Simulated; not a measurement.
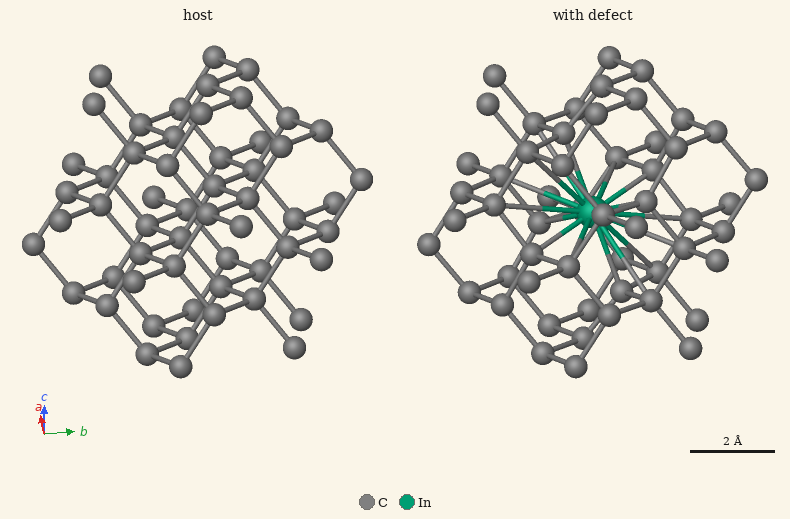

Left: perfect C. Right: the same region with a pair of point defects, after relaxing the atoms in a supercell of 64 sites. Style: ball-and-stick. Shown: the atoms within 4.1 Å of one point, from a free direction.

The calculation used DFT, PBEsol, PAW, plane waves. (plane-wave cutoff 420 eV; k-point mesh 1 × 1 × 1; mesh shifted by (0.25, 0.25, 0.25); no spin polarisation) Fermi-Dirac smearing of 0.01 eV. A uniform background neutralises the charged cell. The axes drawn are those of the host's conventional cell.

**What kind of defect was made?**

A carbon atom is replaced by indium and a carbon atom is taken out (a vacancy), the two sites 1.5 Å apart.

The charge state of the cell is −1.

**What does the relaxation do around it?**

In the host the C atom has 4 C at 1.54 Å; the In atom ends with 6 C at 2.08 Å. Around the empty C site the host had 4 C at 1.54 Å; after relaxation the nearest atoms are 1 In at 0.77 Å. Of the host's atoms, a carbon atom moves furthest from its site, by 0.17 Å. The In atom itself moves 0.77 Å from where it was put.

Limits of the set-up: the periodic images lie only 7.1 Å apart, so the values are limited by the cell's size; the cell is charged, on a uniform background, and energies carry no finite-size correction.

The PBEsol relaxation behind this (63 atoms in its input) took 6.1 s on one NVIDIA GB300 GPU, with 8 threads of Arm Neoverse V2. Launch command: `dft run in.yaml --threads 8 --pin off --max-ram 76000MiB --runs-dir r --events-out ev --progress --plain --backend cuda --devices 0,`. The machine was shared, and the program was a development build.
